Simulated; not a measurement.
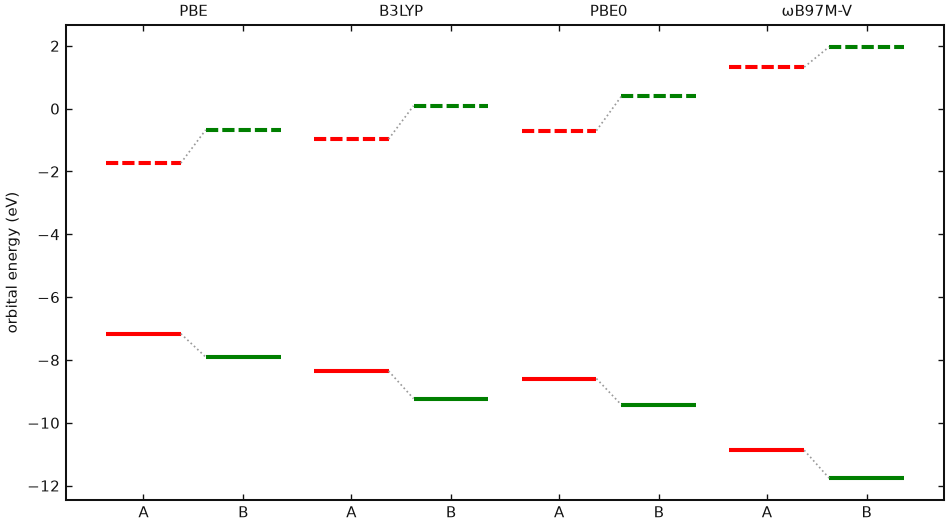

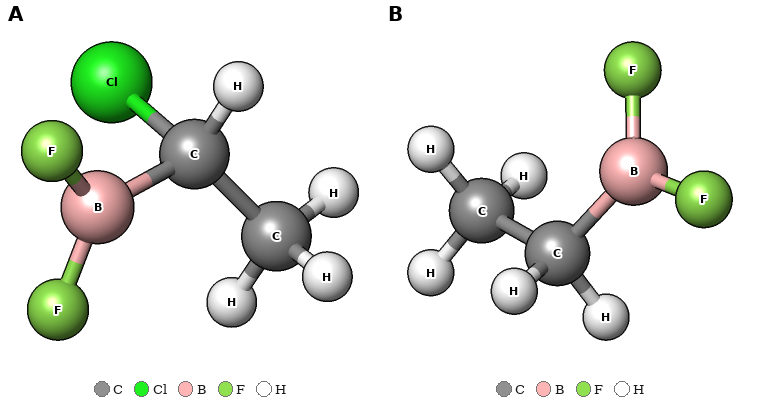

One change: A, C₂H₄BClF₂ (SMILES C[C@@H](Cl)B(F)F), becomes B, C₂H₅BF₂ (SMILES CCB(F)F). Cl on C is replaced by H. HOMO (solid) and LUMO (dashed) computed in def2-TZVPP at PBE0-D4/def2-TZVP geometries, both minima by their frequencies, gas phase. Empty levels above zero depend strongly on the basis.

What does the change do to HOMO and LUMO?

Answer. PBE: the HOMO falls by 0.74 eV, the LUMO rises by 1.06 eV, and the separation goes from 5.43 to 7.23 eV. B3LYP: the HOMO falls by 0.88 eV, the LUMO rises by 1.06 eV, and the separation goes from 7.38 to 9.32 eV. PBE0: the HOMO falls by 0.84 eV, the LUMO rises by 1.09 eV, and the separation goes from 7.89 to 9.82 eV. ωB97M-V: the HOMO falls by 0.89 eV, the LUMO rises by 0.64 eV, and the separation goes from 12.20 to 13.73 eV.

Do the functionals agree on the effect?

Answer. They agree on the direction for both levels; the HOMO shift lies between −0.89 and −0.74 eV and the LUMO shift between 0.64 and 1.09 eV, while the separations themselves differ by up to 6.8 eV between functionals.

Note: one conformer of each flexible molecule.
